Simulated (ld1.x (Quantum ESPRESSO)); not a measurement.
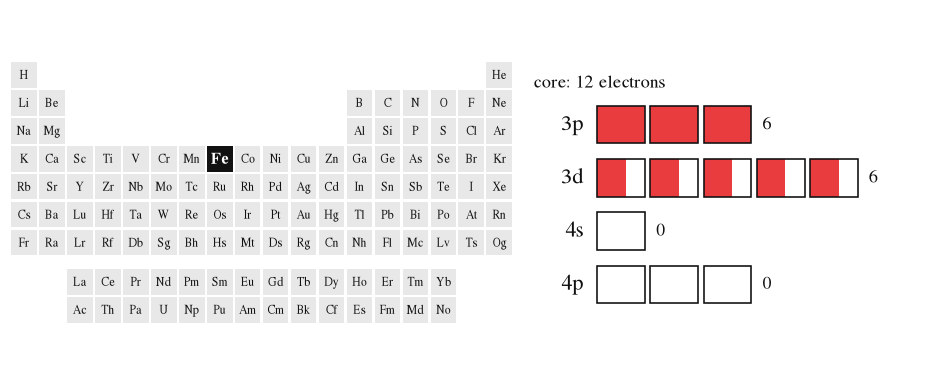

Left, the place of iron in the periodic table; right, the valence shells of the reference configuration: a box for each of the 2l + 1 orbitals, shaded by the share of the shell that is filled, with the electron count at the right.

**Fe: pseudopotential generation (part 1 of 2)**

- system: iron (Fe, Z = 26), core [Ne] 3s2, reference valence 3p6 3d6 4s0 4p0 (an ion of charge +2), valence charge 14.
- method: PAW potential, PBE, scalar-relativistic, made with ld1.x (Quantum ESPRESSO) 7.5

## Input
```
 &input
   title='Fe', zed=26., rel=1, dft='PBE', iswitch=3,
   config='[Ar] 3d6 4s0 4p0',
   nld=3, rlderiv=3.15, eminld=-8.0, emaxld=5.0, deld=0.04
 /
 &inputp
   pseudotype=3, lpaw=.true., tm=.true., lloc=-1, rcloc=1.44,
   nlcc=.false.,
   which_augfun='BESSEL', rmatch_augfun=0.78,
   file_pseudopw='Fe.UPF', file_wfcaegen='ae.wfc', file_wfcncgen='nc.wfc', file_beta='beta', file_chi='chi', file_wfcusgen='us.wfc'
 /
6
4S  1  0   0.00   0.00  2.08  2.92  0.0
4S  1  0   0.00  -0.80  2.08  2.92  0.0
3P  2  1   6.00   0.00  1.50  1.76  0.0
4P  3  1   0.00   0.00  1.50  1.76  0.0
3D  3  2   6.00   0.00  0.98  1.36  0.0
3D  3  2   0.00  -0.55  0.98  1.36  0.0
 &test
   configts(1)='3p6 3d6 4s0 4p0'
 /
```

## Input of the test run
```
 &input
   title='Fe', zed=26., rel=1, dft='PBE', iswitch=2,
   config='[Ar] 3d6 4s0 4p0'
 /
 &test
   file_pseudo='Fe.UPF', nconf=8,
   configts(1)='3p6 3d6 4s0 4p0',
   configts(2)='3p6 3d6 4s2 4p0',
   configts(3)='3p6 3d6 4s1 4p0',
   configts(4)='3p6 3d5 4s0 4p0',
   configts(5)='3p6 3d6 4s0 4p1',
   configts(6)='3p6 3d6 4s0 4p2',
   configts(7)='3p5 3d6 4s2 4p0',
   configts(8)='3p6 3d7 4s0 4p0'
 /
```

Hardware: 1 CPU thread, shared host.

Launched with:
```bash
ld1.x < Fe.in > Fe.out
```

## The program's output
```
     Program LD1 v.7.5
     --------------------------- All-electron run ----------------------------

     Fe
     scalar relativistic calculation

     atomic number is 26.00
     dft =PBE   lsd =0 sic =0 latt =0  beta=0.20 tr2=1.0E-14
     Exchange-correlation= PBE
                           (   1   4   3   4   0   0   0)
     mesh =1191 r(mesh) = 101.18024 a.u. xmin = -7.00 dx = 0.01250
     1 Ry =  13.60569312 eV, c = 137.03599908

     n l     nl                  e(Ry)          e(Ha)          e(eV)
     1 0     1S 1( 2.00)      -515.7838      -257.8919     -7017.5962
     2 0     2S 1( 2.00)       -61.5863       -30.7932      -837.9244
     2 1     2P 1( 6.00)       -52.6758       -26.3379      -716.6913
     3 0     3S 1( 2.00)        -8.2665        -4.1333      -112.4716
     3 1     3P 1( 6.00)        -5.7707        -2.8853       -78.5140
     3 2     3D 1( 6.00)        -1.8902        -0.9451       -25.7173
     4 0     4S 1( 0.00)        -1.4846        -0.7423       -20.1993
     4 1     4P 1( 0.00)        -1.0509        -0.5254       -14.2979

     final scf error:  1.2E-15 reached in  23 iterations

     Etot =   -2543.069838 Ry,   -1271.534919 Ha,  -34600.227810 eV

     Ekin =    2573.545546 Ry,    1286.772773 Ha,   35014.870940 eV
     Encl =   -6048.887381 Ry,   -3024.443691 Ha,  -82299.305445 eV
     Eh   =    1042.597227 Ry,     521.298614 Ha,   14185.257922 eV
     Exc  =    -110.325230 Ry,     -55.162615 Ha,   -1501.051227 eV

     normalization and overlap integrals

     s(1S/1S) =  1.000000  <r> =   0.0585  <r2> =    0.0046  r(max) =   0.0385
     s(2S/2S) =  1.000000  <r> =   0.2669  <r2> =    0.0841  r(max) =   0.2213
     s(2P/2P) =  1.000000  <r> =   0.2355  <r2> =    0.0682  r(max) =   0.1790
     s(3S/3S) =  1.000000  <r> =   0.8113  <r2> =    0.7598  r(max) =   0.6990
     s(3P/3P) =  1.000000  <r> =   0.8579  <r2> =    0.8678  r(max) =   0.7167
     s(3D/3D) =  1.000000  <r> =   1.0809  <r2> =    1.5172  r(max) =   0.7078
     s(4S/4S) =  1.000000  <r> =   2.5039  <r2> =    7.1067  r(max) =   2.1802
     s(4P/4P) =  1.000000  <r> =   2.9875  <r2> =   10.1516  r(max) =   2.5971

     ------------------------ End of All-electron run ------------------------

     --------------------- Generating PAW atomic setup --------------------

      Generating local potential from pseudized AE potential:
      Matching radius rcloc =   1.4400

      Local pseudo, rcloc= 1.443 Estimated cut-off energy=    11.29 Ry

      Computing core charge for PAW:

       r > 0.40 : true rho core
       r < 0.40 : rho core = a sin(br)/r    a=  42.82  b=   6.50

      Integrated core pseudo-charge :   5.40
      Wfc-us  4S rcutus= 2.906  Estimated cut-off energy=     5.82 Ry
      Wfc-us  4S rcutus= 2.906  Estimated cut-off energy=     8.15 Ry
      Wfc-us  3P rcutus= 1.763  Estimated cut-off energy=    28.08 Ry
      Wfc-us  4P rcutus= 1.763  Estimated cut-off energy=    21.74 Ry
      Wfc-us  3D rcutus= 1.373  Estimated cut-off energy=    61.29 Ry
      Wfc-us  3D rcutus= 1.373  Estimated cut-off energy=    76.35 Ry

     Required augmentation: BESSEL   radius:    0.780000
     Suggested rho cutoff for augmentation: 162.26 Ry

     Estimated PAW energy = -262.699680 Ryd

     The PAW screened D coefficients
     3.14321     2.35796     0.00000     0.00000     0.00000     0.00000
     2.35796     1.78083     0.00000     0.00000     0.00000     0.00000
     0.00000     0.00000    -4.46255    -0.77181     0.00000     0.00000
     0.00000     0.00000    -0.77181     0.08012     0.00000     0.00000
     0.00000     0.00000     0.00000     0.00000    -2.47977    -1.46661
     0.00000     0.00000     0.00000     0.00000    -1.46661    -0.85810

     The PAW descreened D coefficients (US)
    -8.46075    -6.07267     0.00000     0.00000     0.00000     0.00000
    -6.07267    -4.38960     0.00000     0.00000     0.00000     0.00000
     0.00000     0.00000    10.25914     3.44323     0.00000     0.00000
     0.00000     0.00000     3.44323     0.77619     0.00000     0.00000
     0.00000     0.00000     0.00000     0.00000     5.19115     3.59866
     0.00000     0.00000     0.00000     0.00000     3.59866     2.49989

     ------------------- End of pseudopotential generation -------------------

     --------------------------- All-electron run ----------------------------

     Fe
     scalar relativistic calculation

     atomic number is 26.00
     dft = SLA  PW   PBX  PBC   lsd =0 sic =0 latt =0  beta=0.20 tr2=1.0E-14
     Exchange-correlation=  SLA  PW   PBX  PBC
                           (   1   4   3   4   0   0   0)
     mesh =1191 r(mesh) = 101.18024 a.u. xmin = -7.00 dx = 0.01250
     1 Ry =  13.60569312 eV, c = 137.03599908

     n l     nl                  e(Ry)          e(Ha)          e(eV)
     1 0     1S 1( 2.00)      -515.7838      -257.8919     -7017.5962
     2 0     2S 1( 2.00)       -61.5863       -30.7932      -837.9244
     2 1     2P 1( 6.00)       -52.6758       -26.3379      -716.6913
     3 0     3S 1( 2.00)        -8.2665        -4.1333      -112.4716
     3 1     3P 1( 6.00)        -5.7707        -2.8853       -78.5140
     3 2     3D 1( 6.00)        -1.8902        -0.9451       -25.7173
     4 0     4S 1( 0.00)        -1.4846        -0.7423       -20.1993
     4 1     4P 1( 0.00)        -1.0509        -0.5254       -14.2979

     final scf error:  1.2E-15 reached in  23 iterations

     Etot =   -2543.069838 Ry,   -1271.534919 Ha,  -34600.227810 eV

     Ekin =    2573.545546 Ry,    1286.772773 Ha,   35014.870940 eV
     Encl =   -6048.887381 Ry,   -3024.443691 Ha,  -82299.305445 eV
     Eh   =    1042.597227 Ry,     521.298614 Ha,   14185.257922 eV
     Exc  =    -110.325230 Ry,     -55.162615 Ha,   -1501.051227 eV

     normalization and overlap integrals

     s(1S/1S) =  1.000000  <r> =   0.0585  <r2> =    0.0046  r(max) =   0.0385
     s(2S/2S) =  1.000000  <r> =   0.2669  <r2> =    0.0841  r(max) =   0.2213
     s(2P/2P) =  1.000000  <r> =   0.2355  <r2> =    0.0682  r(max) =   0.1790
     s(3S/3S) =  1.000000  <r> =   0.8113  <r2> =    0.7598  r(max) =   0.6990
     s(3P/3P) =  1.000000  <r> =   0.8579  <r2> =    0.8678  r(max) =   0.7167
     s(3D/3D) =  1.000000  <r> =   1.0809  <r2> =    1.5172  r(max) =   0.7078
     s(4S/4S) =  1.000000  <r> =   2.5039  <r2> =    7.1067  r(max) =   2.1802
     s(4P/4P) =  1.000000  <r> =   2.9875  <r2> =   10.1516  r(max) =   2.5971

     ------------------------ End of All-electron run ------------------------

     Computing logarithmic derivative in   3.15243
     Computing logarithmic derivative in   3.15243
     Computing the partial wave expansion
     R is outside the sphere for l=    0 j= 0.00
     R is outside the sphere for l=    0 j= 0.00
     R is outside the sphere for l=    1 j= 0.00
     R is outside the sphere for l=    1 j= 0.00
     R is outside the sphere for l=    2 j= 0.00
     R is outside the sphere for l=    2 j= 0.00

     ---------------------- Testing the pseudopotential ----------------------

     Fe
     scalar relativistic calculation

     atomic number is 26.00   valence charge is 14.00
     dft = SLA  PW   PBX  PBC   lsd =0 sic =0 latt =0  beta=0.20 tr2=1.0E-14
     mesh =1191 r(mesh) = 101.18024 xmin = -7.00 dx = 0.01250

     n l     nl             e AE (Ry)        e PS (Ry)    De AE-PS (Ry)
     2 1     3P   1( 6.00)       -5.77068       -5.77068        0.00001
     3 2     3D   1( 6.00)       -1.89018       -1.89019        0.00001
     1 0     4S   1( 0.00)       -1.48462       -1.48463        0.00000
     3 1     4P   1( 0.00)       -1.05088       -1.05088       -0.00000

     eps = 5.3E-15  iter =  4

     Etot =   -2543.069838 Ry,   -1271.534919 Ha,  -34600.227810 eV
     Etotps =  -262.699700 Ry,    -131.349850 Ha,   -3574.211501 eV

     Ekin =     225.433404 Ry,     112.716702 Ha,    3067.177712 eV
     Encl =    -514.853747 Ry,    -257.426874 Ha,   -7004.942089 eV
     Ehrt =     137.045863 Ry,      68.522932 Ha,    1864.603957 eV
     Ecxc =    -110.325220 Ry,     -55.162610 Ha,   -1501.051082 eV

     ---------------------- End of pseudopotential test ----------------------
```

## Output of the test run (extracts)
```
     ---------------------- Testing the pseudopotential ----------------------

     Fe
     scalar relativistic calculation

     atomic number is 26.00   valence charge is 14.00
     dft =SLA  PW   PBX  PBC   lsd =0 sic =0 latt =0  beta=0.20 tr2=1.0E-14
     mesh =1191 r(mesh) = 101.18024 xmin = -7.00 dx = 0.01250

     n l     nl             e AE (Ry)        e PS (Ry)    De AE-PS (Ry)
     2 1     3P   1( 6.00)       -5.77068       -5.77068        0.00001
     3 2     3D   1( 6.00)       -1.89018       -1.89019        0.00001
     1 0     4S   1( 0.00)       -1.48462       -1.48463        0.00000
     3 1     4P   1( 0.00)       -1.05088       -1.05088       -0.00000

     eps = 5.2E-15  iter =  4

     Etot =   -2543.069838 Ry,   -1271.534919 Ha,  -34600.227810 eV
     Etotps =  -262.699700 Ry,    -131.349850 Ha,   -3574.211501 eV

     Ekin =     225.433404 Ry,     112.716702 Ha,    3067.177712 eV
     Encl =    -514.853747 Ry,    -257.426874 Ha,   -7004.942089 eV
     Ehrt =     137.045863 Ry,      68.522932 Ha,    1864.603957 eV
     Ecxc =    -110.325220 Ry,     -55.162610 Ha,   -1501.051082 eV

     ---------------------- End of pseudopotential test ----------------------

     ---------------------- Testing the pseudopotential ----------------------

     Fe
     scalar relativistic calculation

     atomic number is 26.00   valence charge is 14.00
     dft =SLA  PW   PBX  PBC   lsd =0 sic =0 latt =0  beta=0.20 tr2=1.0E-14
     mesh =1191 r(mesh) = 101.18024 xmin = -7.00 dx = 0.01250

     n l     nl             e AE (Ry)        e PS (Ry)    De AE-PS (Ry)
     2 1     3P   1( 6.00)       -4.41305       -4.41091       -0.00214
     3 2     3D   1( 6.00)       -0.55159       -0.54964       -0.00195
     1 0     4S   1( 2.00)       -0.38894       -0.39362        0.00468
     3 1     4P   1( 0.00)       -0.09741       -0.09414       -0.00327

     eps = 2.8E-15  iter = 26

     Etot =   -2544.902313 Ry,   -1272.451157 Ha,  -34625.159902 eV
     Etotps =  -264.546049 Ry,    -132.273024 Ha,   -3599.332356 eV
     dEtot_ae =      -1.832475 Ry
     dEtot_ps =      -1.846349 Ry,   Delta E=       0.013874 Ry

     Ekin =     224.979143 Ry,     112.489572 Ha,    3060.997185 eV
     Encl =    -533.048449 Ry,    -266.524225 Ha,   -7252.493619 eV
     Ehrt =     154.540614 Ry,      77.270307 Ha,    2102.632171 eV
     Ecxc =    -111.017357 Ry,     -55.508679 Ha,   -1510.468093 eV

     ---------------------- End of pseudopotential test ----------------------

     ---------------------- Testing the pseudopotential ----------------------

     Fe
     scalar relativistic calculation

     atomic number is 26.00   valence charge is 14.00
     dft =SLA  PW   PBX  PBC   lsd =0 sic =0 latt =0  beta=0.20 tr2=1.0E-14
     mesh =1191 r(mesh) = 101.18024 xmin = -7.00 dx = 0.01250

     n l     nl             e AE (Ry)        e PS (Ry)    De AE-PS (Ry)
     2 1     3P   1( 6.00)       -5.04068       -5.03929       -0.00139
     3 2     3D   1( 6.00)       -1.17273       -1.17265       -0.00008
     1 0     4S   1( 1.00)       -0.90612       -0.91449        0.00837  !
     3 1     4P   1( 0.00)       -0.53939       -0.53780       -0.00159

     eps = 4.3E-15  iter = 21

     Etot =   -2544.260749 Ry,   -1272.130374 Ha,  -34616.430970 eV
     Etotps =  -263.897719 Ry,    -131.948859 Ha,   -3590.511375 eV
     dEtot_ae =      -1.190910 Ry
     dEtot_ps =      -1.198019 Ry,   Delta E=       0.007108 Ry

     Ekin =     225.205284 Ry,     112.602642 Ha,    3064.073987 eV
     Encl =    -524.570410 Ry,    -262.285205 Ha,   -7137.144024 eV
     Ehrt =     146.137755 Ry,      73.068878 Ha,    1988.305454 eV
     Ecxc =    -110.670348 Ry,     -55.335174 Ha,   -1505.746792 eV

     ---------------------- End of pseudopotential test ----------------------

     ---------------------- Testing the pseudopotential ----------------------

     Fe
     scalar relativistic calculation

     atomic number is 26.00   valence charge is 14.00
     dft =SLA  PW   PBX  PBC   lsd =0 sic =0 latt =0  beta=0.20 tr2=1.0E-14
     mesh =1191 r(mesh) = 101.18024 xmin = -7.00 dx = 0.01250

     n l     nl             e AE (Ry)        e PS (Ry)    De AE-PS (Ry)
     2 1     3P   1( 6.00)       -7.12652       -7.13984        0.01332  !
     3 2     3D   1( 5.00)       -3.17627       -3.18731        0.01103  !
     1 0     4S   1( 0.00)       -2.30054       -2.30080        0.00026
     3 1     4P   1( 0.00)       -1.77381       -1.77381        0.00000

     eps = 4.9E-15  iter = 15

     Etot =   -2540.554477 Ry,   -1270.277238 Ha,  -34566.004573 eV
     Etotps =  -260.179723 Ry,    -130.089861 Ha,   -3539.925462 eV
     dEtot_ae =       2.515362 Ry
     dEtot_ps =       2.519977 Ry,   Delta E=      -0.004616 Ry

     Ekin =     222.012014 Ry,     111.006007 Ha,    3020.627332 eV
     Encl =    -494.490291 Ry,    -247.245145 Ha,   -6727.883146 eV
     Ehrt =     121.387332 Ry,      60.693666 Ha,    1651.558792 eV
     Ecxc =    -109.088778 Ry,     -54.544389 Ha,   -1484.228441 eV

     ---------------------- End of pseudopotential test ----------------------
```

(Continued in part 2.) Outcome of the run: generated, with a ghost state.

Timing: the run behind this needed 1.8 s on one thread (processor not recorded).
